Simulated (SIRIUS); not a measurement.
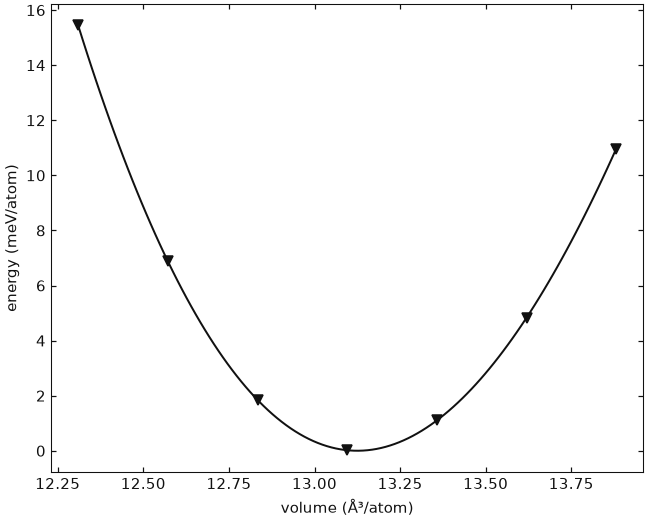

The plot gives the computed energy against volume for Be₂S, space group P-4m2 (No. 115) (cell built by us, not taken from a database).

Structure:
```xyz
3
Lattice="3.1576 0.0000 0.0000 0.0000 3.1576 0.0000 0.0000 0.0000 3.9404" Properties=species:S:1:pos:R:3 pbc="T T T"
Be    0.0000    1.5788    0.6641
Be    1.5788    0.0000    3.2763
S     1.5788    1.5788    1.9702
```

Calculation (SIRIUS 7.10.0): plane-wave DFT, no spin polarisation; energies at scaled volumes of the given cell, shape and fractions fixed, counted from the fit's minimum, third-order Birch-Murnaghan fit. Level: PBE.

| setting | value |
| --- | --- |
| k mesh | 8×8×7 |
| occupations | Fermi–Dirac |
| smearing width | 0.05 eV |
| potentials | dojo sr pbe 0.4.1 standard |
| wave cutoff | 1202 eV |
| density cutoff | 4809 eV |

From this curve and the settings, what does the calculation give for the pressure at the same points?

The pressure falls from 6.37 GPa at volume 12.31 Å³/atom to −4.45 GPa at 13.88 Å³/atom, and changes sign near 13.12 Å³/atom.

```json
{"volume (Å³/atom)": "12.31", "pressure (GPa)": "6.37"}
{"volume (Å³/atom)": "12.57", "pressure (GPa)": "4.11"}
{"volume (Å³/atom)": "12.83", "pressure (GPa)": "2.05"}
{"volume (Å³/atom)": "13.10", "pressure (GPa)": "0.19"}
{"volume (Å³/atom)": "13.36", "pressure (GPa)": "-1.51"}
{"volume (Å³/atom)": "13.62", "pressure (GPa)": "-3.05"}
{"volume (Å³/atom)": "13.88", "pressure (GPa)": "-4.45"}
```

Note: shape and atomic fractions are frozen while scaling, which makes layered, chain and framework solids too stiff.

The PBE equation of state behind this (3 atoms in its input) needed 6.7 min of wall time on one thread of Arm Neoverse V1. The host was shared, so the time is rough.
